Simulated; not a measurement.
# Na6N: a trial structure relaxed, part 3 of 3

Aim: relax a trial structure of Na6N and see where it ends.

DFT PBE, scalar-relativistic, plane waves, PAW.

### 4 Relaxation on the finer mesh

The end of the coarse run is made exact in the group found at a tolerance of 0.06 Å and reduced to its primitive cell.

The input, input.yaml:

```yaml
crystal:
  lattice:
    - [0.0, 4.9788533361, 4.9788533361]
    - [4.9788533361, 0.0, 4.9788533361]
    - [4.9788533361, 4.9788533361, 0.0]
  atoms:
    - { symbol: Na, position: [0.7350138334, 0.2649861666, 0.2649861666] }
    - { symbol: Na, position: [0.2649861666, 0.7350138334, 0.7350138334] }
    - { symbol: Na, position: [0.2649861666, 0.7350138334, 0.2649861666] }
    - { symbol: Na, position: [0.7350138334, 0.2649861666, 0.7350138334] }
    - { symbol: Na, position: [0.2649861666, 0.2649861666, 0.7350138334] }
    - { symbol: Na, position: [0.7350138334, 0.7350138334, 0.2649861666] }
    - { symbol: "N", position: [0.5, 0.5, 0.5] }
basis:
  ecutwfc: 420
kpoints:
  mp_grid: { grid: [8, 8, 8] }
hamiltonian:
  xc: pbe
scf:
  occupations: { method: gaussian, width: 0.1 }
output:
  forces: true
  stress: true
  eigenvalues: true
  write_density: true
  write_potential: true
  elf: true
  volumetric_format: npy
relax:
  adjacent_minimum: "off"
  f_tol: 0.01
  max_steps: 80
  cell: { stress_tol: 0.05 }
```

Launch:

```
$ dft run input.yaml --threads 1 --pin off --max-ram 2048MiB --backend cpu --events-out ev --progress --plain --runs-dir out
```

Log, cut to the lines that bear on the results:

```text
Warning: RAYON_NUM_THREADS=1 ignored (pool sized by the plan → 1); use --threads N
[...]
Pseudopotentials: kind: paw
Pseudopotential: Na, paw, valence charge 9, recommended cutoff 420 eV (normal), Na.paw
Pseudopotential: N, paw, valence charge 5, recommended cutoff 420 eV (normal), N.paw
Functional definition: PBE
[...]
Crystal: 7 atoms, lattice volume = 246.841 Å³
[...]
    - [4.9788533361, 4.9788533361, 0.0]
  atoms:
    - { symbol: Na, position: [0.7350138334, 0.2649861666, 0.26498616659999996] }
    - { symbol: Na, position: [0.26498616659999996, 0.7350138334, 0.7350138334] }
    - { symbol: Na, position: [0.2649861666, 0.7350138334, 0.26498616659999996] }
    - { symbol: Na, position: [0.7350138334, 0.26498616659999996, 0.7350138334] }
    - { symbol: Na, position: [0.2649861666, 0.2649861666, 0.7350138334] }
    - { symbol: Na, position: [0.7350138334, 0.7350138334, 0.26498616659999996] }
    - { symbol: N, position: [0.5, 0.5, 0.5] }
```

Run time: 28 s. Hardware: 1 thread of Arm Neoverse V1, shared host; peak memory 0.55 GiB.

The steps of the relaxation:

| step | energy from step 1 (eV/cell) | largest force component (eV/Å) | pressure (GPa) | volume (Å³) |
| --- | --- | --- | --- | --- |
| 1 | 0.0000 | 0.0040 | 0.05 | 246.84 |
| 2 | 0.0000 | 0.0041 | 0.05 | 246.84 |

Step 1 is the start. Step 2 repeats the geometry before it on a plane-wave basis chosen anew for that cell, so its energy need not be comparable with the rows above.

Lengths and angles in the start's conventional setting:

|  | before | after | change |
| --- | --- | --- | --- |
| a (Å) | 9.958 | 9.958 | 0.0 % |
| b (Å) | 9.958 | 9.958 | 0.0 % |
| c (Å) | 9.958 | 9.958 | 0.0 % |
| volume (Å³/atom) | 35.26 | 35.26 | 0.0 % |
| shortest distance (Å) | 2.340 | 2.340 | 0.0 % |
| space group (0.01 Å) | Fm-3m | Fm-3m | same |

The run keeps the 48 symmetry operations of the start, so it could not have lowered the symmetry.

The maps below are laid out on this run's own conventional cell (a, b, c = 9.958, 9.958, 9.958 Å).

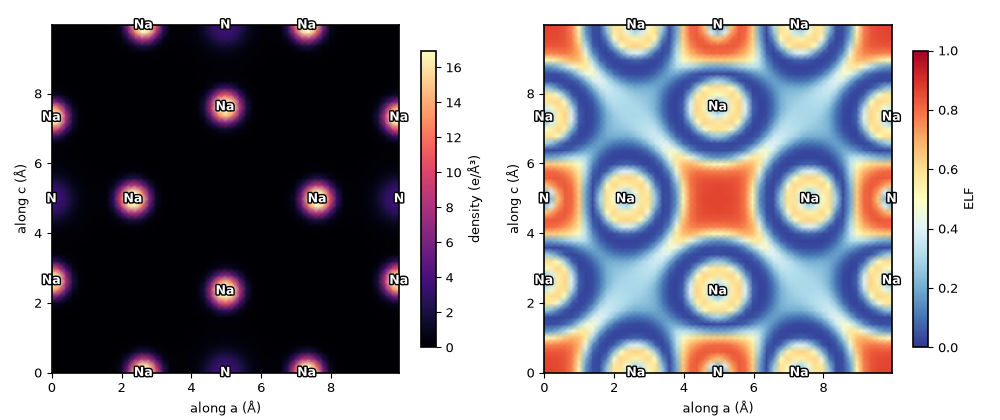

Density (left) and ELF (right) in a lattice plane of the grid's cell (edges 9.96 and 9.96 Å, at 0.000 of the third edge), which holds Na and N. Only atoms in the plane are labelled; the density scale stops at 16.97 e/Å³. Both are smooth fields of the valence electrons: close to the nuclei they are not physical.

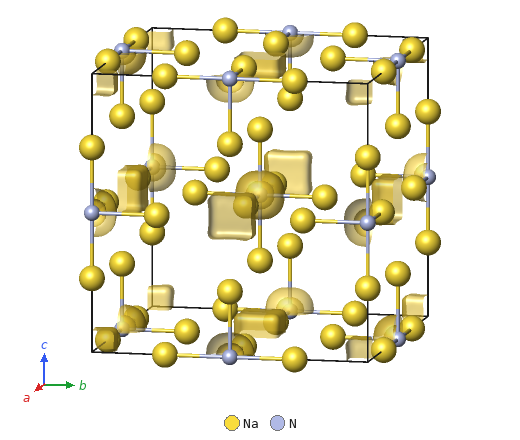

Surface of ELF = 0.78, drawn in one cell.

The highest ELF values outside the cores: 0.87 between the atoms, 2.6 Å from Na; 0.84 in the shell around N, 0.7 Å from N.

### 5 Summary of results

The summary covers parts 1 to 3. Changes of volume or cell count from the first structure of part 1.

| quantity | value |
| --- | --- |
| symmetry at the end (tolerance 0.05 Å) | space group Fm-3m (No. 225) |
| conventional cell | a = 9.958 Å, b = 9.958 Å, c = 9.958 Å, α = 90.00°, β = 90.00°, γ = 90.00° |
| volume | 35.26 Å³/atom |
| energy over the elements (uncorrected; H, N, O, F and Cl as molecules) | +0.18 eV/atom |
| gap on the mesh | none (metal) |

**Reading.** The space group Fm-3m (No. 225) is kept, and the volume per atom grows by 76.2 % from the first guess. With a positive formation energy it can't be a ground state. No finished test with a distortion of lower symmetry is shown, so the end may be a saddle point. Spin polarisation is off in the runs that give these values; a magnetic solution could lie lower.
